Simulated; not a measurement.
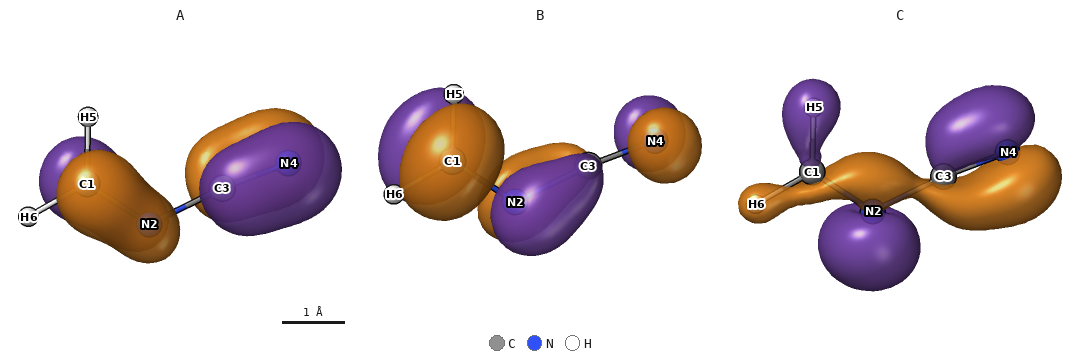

Figure 1: C2H2N2 (SMILES C=NC#N). Three frontier orbitals at ±0.15 Å⁻³ᐟ² (orange and purple are the two phases), in no order.

Level of theory: RKS PBE0-D4/def2-SVP.

```xyz
6

C    -0.3826    0.8408   -0.1950
N    -0.5383   -0.4221   -0.1898
C     0.4314   -1.2440    0.2115
N     1.2052   -2.0484    0.5392
H     0.5445    1.3450    0.1244
H    -1.2180    1.4648   -0.5366
```

Question: Order the three orbitals by energy and name them.

Answer: A is the HOMO−1 (−9.14 eV). By Hirshfeld shares it lies mainly on N4 (about 40 %), C3 (about 25 %), C1 (about 20 %) and N2 (about 15 %); it changes sign across the molecular plane (π type); π-bonding across C1–N2 and C3–N4; π-antibonding (a node) across N2–C3. C is the HOMO (−8.38 eV). It lies mainly on N2 (about 40 %), N4 (about 30 %), C3 (about 15 %) and C1 (about 5 %); it is symmetric in the molecular plane (an in-plane orbital: σ, lone-pair or in-plane π type); largely a combination of lone pairs on N2 and N4. B is the LUMO (−2.41 eV). Its weight (Hirshfeld) is mainly on C1 (about 45 %), N2 (about 25 %), N4 (about 15 %) and C3 (about 10 %); it changes sign across the molecular plane (π type); π-bonding across N2–C3; π-antibonding (a node) across C1–N2 and C3–N4.

Question: What is the HOMO–LUMO gap?

Answer: 5.97 eV between the orbital energies.

Cost: the PBE0-D4/def2-SVP relaxation behind this (6 atoms in its input) needed 22 s of wall time on one thread of Intel Xeon at 2.7 GHz, with a peak memory of 0.12 GiB. Launch command: `dft run input.yaml --threads 1 --pin off --max-ram 2048MiB --backend cpu --events-out ev --progress --plain --runs-dir out`. The host was shared, and the program was a development build.
